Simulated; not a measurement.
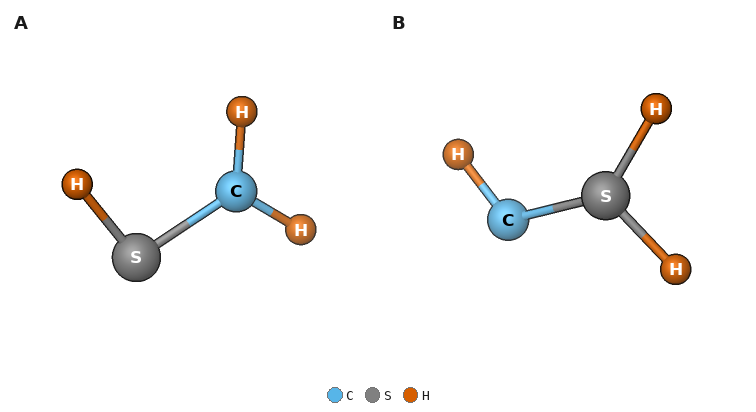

2 stationary structures of one formula. The species has charge +1 and is a spin singlet. Geometries: PBE0-D4/def2-TZVP. Electronic energies: RHF-CCSD(T) (frozen core)/def2-TZVPP, without zero-point energy. No frequency run is at hand to confirm each as a minimum.

Rank them by energy, lowest first.

A is lowest (Cs); B lies 348.6 kJ/mol above it (C1).

Give E(B) − E(A) in kJ/mol at these levels too: ωB97M-V/def2-TZVPP; B3LYP-D4/def2-TZVPP; PBE0-D4/def2-TZVPP; PBE0-D4/def2-TZVP; RHF-CCSD(T) (frozen core)/def2-TZVPP; r2SCAN-D4/def2-TZVPP; PBE-D4/def2-TZVPP.

```tsv
level	E(B) − E(A) (kJ/mol)
ωB97M-V/def2-TZVPP	+346.3
B3LYP-D4/def2-TZVPP	+342.2
PBE0-D4/def2-TZVPP	+341.0
PBE0-D4/def2-TZVP	+341.5
RHF-CCSD(T) (frozen core)/def2-TZVPP	+348.6
r2SCAN-D4/def2-TZVPP	+334.9
PBE-D4/def2-TZVPP	+331.5
```

Run times: 14 timed runs behind this (inputs of 5 atoms) took 0.7 to 16 s of wall time each (median 1.8 s), on 2 threads of Arm Neoverse V1. The hosts were shared, so the times are rough. The program was a development build.
